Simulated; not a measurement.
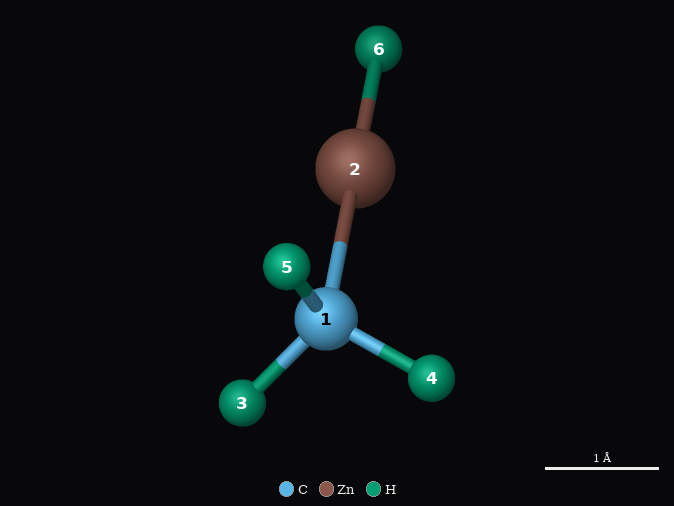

Figure made from data computed with an electronic-structure code.

The species has charge +1 and is a spin doublet. Geometry: the geometry of the neutral molecule.

What are the angles Zn2–C1–H3, H3–C1–H4, C1–Zn2–H6?

```
    angle  degrees
Zn2–C1–H3    111.1
 H3–C1–H4    107.8
C1–Zn2–H6    180.0
```

The PBE-D4/def2-TZVPP run behind this (6 atoms in its input) needed 1.5 s of wall time on 4 threads of Arm Neoverse V2. The host was shared, so the time is rough. The program was a development build.
